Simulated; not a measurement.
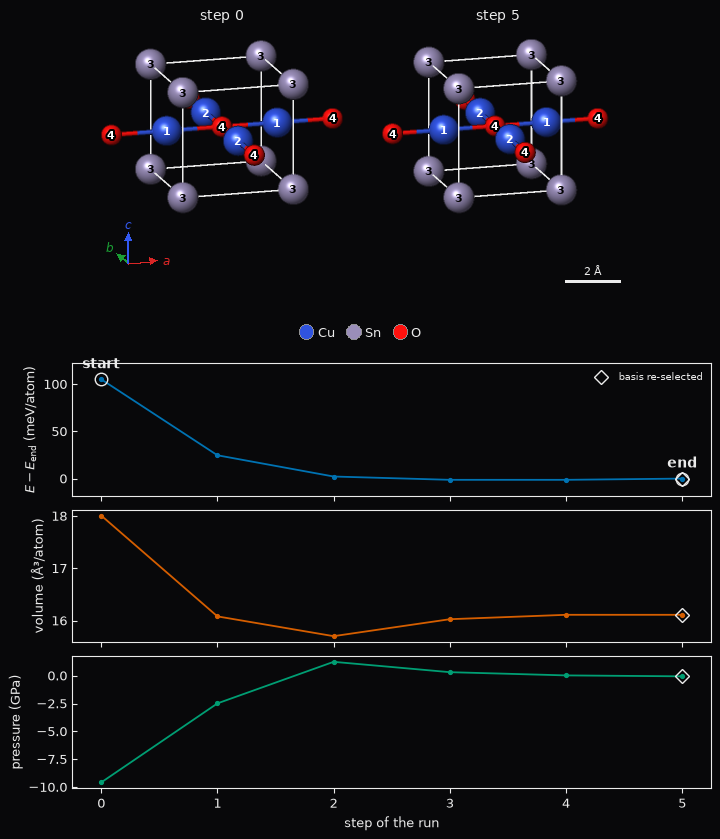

First and last geometry of a relaxation of crystalline Cu₂SnO (a generated structure, set up in P4/mmm) (coarse preliminary run), with the history of the run. The picture is a ball-and-stick view of the cell of the calculation, seen slightly off an axis.

Computed with DFT PBE, scalar-relativistic, plane waves, PAW.

Input file:
```yaml
crystal:
  lattice:
    - [4.24208299, 0.0, 0.0]
    - [0.0, 4.24208299, 0.0]
    - [0.0, 0.0, 4.00278001]
  atoms:
    - { symbol: Cu, position: [0.0, 0.5, 0.5], spin: 1.0 }
    - { symbol: Cu, position: [0.5, 0.0, 0.5], spin: 1.0 }
    - { symbol: Sn, position: [0.0, 0.0, 0.0] }
    - { symbol: O, position: [0.5, 0.5, 0.5] }
basis:
  ecutwfc: 420
kpoints:
  mp_grid: { grid: [4, 4, 4] }
hamiltonian:
  xc: pbe
scf:
  occupations: { method: gaussian, width: 0.1 }
  lower_state_search: "off"
output:
  forces: true
  stress: true
  eigenvalues: true
  populations: true
magnetization:
  spin_polarized: true
relax:
  adjacent_minimum: "off"
  f_tol: 0.04
  max_steps: 70
  cell: { stress_tol: 0.4 }
```

Run as
```bash
dft run input.yaml --threads 1 --pin off --max-ram 2560MiB --backend cpu --events-out ev --progress --plain --runs-dir out
```

**What do the curves and the structures tell?**

It converged. After 4 accepted moves (5 points after the start) the energy has fallen by 105 meV per atom. All forces vanish by symmetry, so only the cell relaxes. Pressure: −9.58 GPa at the start and −0.06 GPa at the end. The SCF was repeated once at an unchanged geometry on a basis and grid sized afresh for the cell, which shifted the energy by 1.3 meV per atom at most. No atom moves by more than 0.005 Å relative to the cell. The volume changes by −10.5 %, with a = b 4.242 → 3.938 Å (−7.2 %), c 4.003 → 4.156 Å (+3.8 %). Some distances before and after: Cu1–O4 2.121 → 1.969 Å. The space group stays P4/mmm (No. 123). The program noted that the starting moments weren't kept.

Limits of the set-up: the k-point mesh is coarse for a cell with partly filled bands.

Time and hardware: the PBE cell relaxation behind this (4 atoms in its input) took 22 s (wall time) on one thread of Intel Xeon 6975P-C (Granite Rapids), with a peak memory of 0.47 GiB. The host was shared, and the program was a development build.
